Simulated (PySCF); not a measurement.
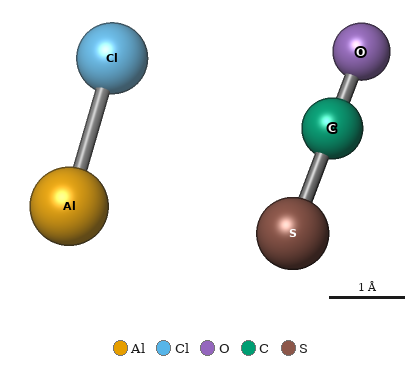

**Figure 1.** The structure (ball-and-stick view, seen at a tilt). Sticks mark near contacts. Bond lengths as drawn: Al–Cl 2.19 Å, C–O 1.15 Å and C–S 1.57 Å.

# Run report: CAlClOS, NMR shielding calculation

- system: CAlClOS
- method: GIAO PBE0/pcSseg-2 NMR shielding, non-relativistic, gas phase (PySCF 2.14.0)

The geometry comes from this level: PBE0-D3(BJ)/def2-SVPD. Figures and captions count atoms from 1; the log counts them from 0 in places.

## The input
```
{"job": {"kind": "nmr", "xc": "PBE0", "basis": "pcSseg-2"}, "charge": 0, "multiplicity": 1, "parts": [{"atoms": "0-1", "charge": 0, "multiplicity": 1}, {"atoms": "2-4", "charge": 0, "multiplicity": 1}]}
Al     0.177513     1.188161    -0.129202
Cl    -0.508913    -0.716449     0.706843
O     -3.963031    -0.397319     0.290786
C     -3.508443     0.569483    -0.138514
S     -2.891089     1.893389    -0.726213
```

The first line tells a small driver script what to run in PySCF; the rest is the geometry in Å.

Launched with:
```bash
OMP_NUM_THREADS=1 python <driver script> task.json out
```

## The program's output
```
coarse grid: 7048 points
cycle   1  E = -1213.6776804571  dE =  5.330e-01  |g| = 6.905e-01  |ddm| = 1.883e+00
cycle   2  E = -1213.2530776672  dE =  4.246e-01  |g| = 1.637e+00  |ddm| = 1.149e+00
cycle   3  E = -1213.7696421665  dE = -5.166e-01  |g| = 2.075e-01  |ddm| = 7.570e-01
cycle   4  E = -1213.7794167722  dE = -9.775e-03  |g| = 9.037e-02  |ddm| = 2.112e-01
cycle   5  E = -1213.7811905056  dE = -1.774e-03  |g| = 2.970e-02  |ddm| = 7.462e-02
cycle   6  E = -1213.7814003188  dE = -2.098e-04  |g| = 6.986e-03  |ddm| = 2.841e-02
cycle   7  E = -1213.7814136032  dE = -1.328e-05  |g| = 1.526e-03  |ddm| = 6.013e-03
cycle   8  E = -1213.7814141115  dE = -5.083e-07  |g| = 1.499e-04  |ddm| = 1.207e-03
final grid: 57800 points
cycle   9  E = -1213.7917959230  dE = -2.622e-05  |g| = 9.826e-03  |ddm| = 2.293e-02
cycle  10  E = -1213.7917587688  dE =  3.715e-05  |g| = 1.706e-02  |ddm| = 1.153e-02
cycle  11  E = -1213.7918109771  dE = -5.221e-05  |g| = 2.209e-03  |ddm| = 7.441e-03
cycle  12  E = -1213.7918116663  dE = -6.892e-07  |g| = 9.437e-04  |ddm| = 1.674e-03
cycle  13  E = -1213.7918119024  dE = -2.361e-07  |g| = 1.473e-04  |ddm| = 7.480e-04
cycle  14  E = -1213.7918119079  dE = -5.482e-09  |g| = 2.620e-05  |ddm| = 1.279e-04
cycle  15  E = -1213.7918119081  dE = -1.651e-10  |g| = 1.133e-05  |ddm| = 3.483e-05
converged SCF energy = -1213.7918119081

GIAO shielding tensors (ppm)
atom      isotropic    diamagn.    paramagn.     s11        s22        s33       span
  0 Al     465.049     792.321    -327.272    285.980    343.140    766.027    480.046
  1 Cl     600.194    1153.192    -552.998    243.719    475.939   1080.924    837.204
  2 O       39.080     392.894    -353.814   -130.855   -115.244    363.337    494.192
  3 C       15.125     261.296    -246.171   -113.445   -107.090    265.910    379.355
  4 S      730.134    1057.801    -327.668    578.850    616.370    995.181    416.331

== part 1 alone, relaxed ==
coarse grid: 3248 points
cycle   1  E = -702.4095451814  dE = -1.633e-02  |g| = 2.943e-01  |ddm| = 1.032e+00
cycle   2  E = -702.3837188334  dE =  2.583e-02  |g| = 4.401e-01  |ddm| = 7.796e-01
cycle   3  E = -702.4399328294  dE = -5.621e-02  |g| = 2.370e-02  |ddm| = 4.013e-01
cycle   4  E = -702.4399945880  dE = -6.176e-05  |g| = 6.907e-03  |ddm| = 1.390e-02
cycle   5  E = -702.4400051388  dE = -1.055e-05  |g| = 2.585e-03  |ddm| = 7.731e-03
cycle   6  E = -702.4400065535  dE = -1.415e-06  |g| = 4.331e-04  |ddm| = 1.757e-03
final grid: 23640 points
cycle   7  E = -702.4476231472  dE = -1.496e-05  |g| = 4.003e-03  |ddm| = 8.547e-03
cycle   8  E = -702.4476229889  dE =  1.583e-07  |g| = 2.943e-03  |ddm| = 4.096e-03
cycle   9  E = -702.4476243644  dE = -1.375e-06  |g| = 6.230e-04  |ddm| = 2.737e-03
cycle  10  E = -702.4476244770  dE = -1.126e-07  |g| = 6.187e-05  |ddm| = 6.460e-04
cycle  11  E = -702.4476244776  dE = -6.377e-10  |g| = 1.369e-05  |ddm| = 5.375e-05
converged SCF energy = -702.4476244776

GIAO shielding tensors (ppm)
atom      isotropic    diamagn.    paramagn.     s11        s22        s33       span
  0 Al     451.229     789.676    -338.447    279.862    279.862    793.964    514.103
  1 Cl     537.144    1149.336    -612.192    230.039    230.043   1151.350    921.310

== part 2 alone, relaxed ==
coarse grid: 3800 points
cycle   1  E = -511.2689158773  dE =  5.124e-01  |g| = 6.204e-01  |ddm| = 1.523e+00
cycle   2  E = -510.9454564185  dE =  3.235e-01  |g| = 1.461e+00  |ddm| = 7.540e-01
cycle   3  E = -511.3324694794  dE = -3.870e-01  |g| = 1.636e-01  |ddm| = 5.900e-01
cycle   4  E = -511.3383885451  dE = -5.919e-03  |g| = 8.781e-02  |ddm| = 1.736e-01
cycle   5  E = -511.3403417445  dE = -1.953e-03  |g| = 1.157e-02  |ddm| = 5.910e-02
cycle   6  E = -511.3403686382  dE = -2.689e-05  |g| = 3.243e-03  |ddm| = 9.635e-03
cycle   7  E = -511.3403711936  dE = -2.555e-06  |g| = 1.608e-04  |ddm| = 2.098e-03
final grid: 34168 points
cycle   8  E = -511.3428903037  dE = -9.844e-06  |g| = 9.154e-03  |ddm| = 2.041e-02
cycle   9  E = -511.3428538786  dE =  3.643e-05  |g| = 1.675e-02  |ddm| = 1.066e-02
cycle  10  E = -511.3429049010  dE = -5.102e-05  |g| = 1.559e-03  |ddm| = 6.874e-03
cycle  11  E = -511.3429052975  dE = -3.965e-07  |g| = 6.579e-04  |ddm| = 1.241e-03
cycle  12  E = -511.3429054116  dE = -1.141e-07  |g| = 4.729e-05  |ddm| = 4.619e-04
cycle  13  E = -511.3429054122  dE = -5.842e-10  |g| = 5.085e-06  |ddm| = 3.684e-05
converged SCF energy = -511.3429054122

GIAO shielding tensors (ppm)
atom      isotropic    diamagn.    paramagn.     s11        s22        s33       span
  0 O       71.252     393.807    -322.555   -100.672   -100.672    415.100    515.772
  1 C       18.346     261.695    -243.349   -116.623   -116.622    288.283    404.905
  2 S      771.063    1057.762    -286.699    625.908    625.911   1061.372    435.464
```

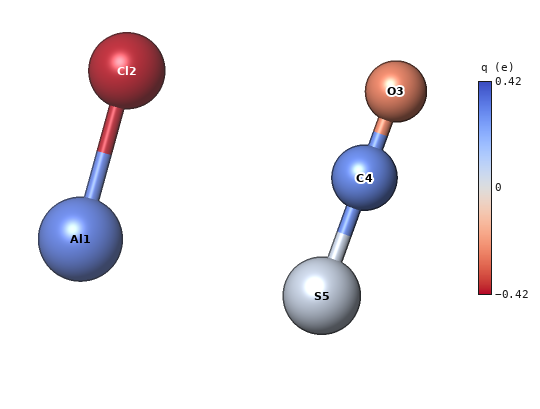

**Figure 2.** IAO charges, as the colour of each atom (ball-and-stick view, seen at a tilt; atoms are numbered from 1 in the order of the input). By element: Al +0.31, Cl −0.40, O −0.24, C +0.28 and S +0.05 e.

## Summary

- outcome: converged
- total energy: −1213.791812 hartree
- HOMO: −6.85 eV
- LUMO: −1.82 eV
- dipole moment: 2.30 D
- isotropic shielding, Al: 465.0 ppm
- isotropic shielding, Cl: 600.2 ppm
- isotropic shielding, O: 39.1 ppm
- isotropic shielding, C: 15.1 ppm
- isotropic shielding, S: 730.1 ppm
- hardware: 1 CPU thread, shared host
- wall time: 23 s
- peak memory: 0.76 GiB

Hardware: one thread of Arm Neoverse V1. The machine was shared with other jobs.
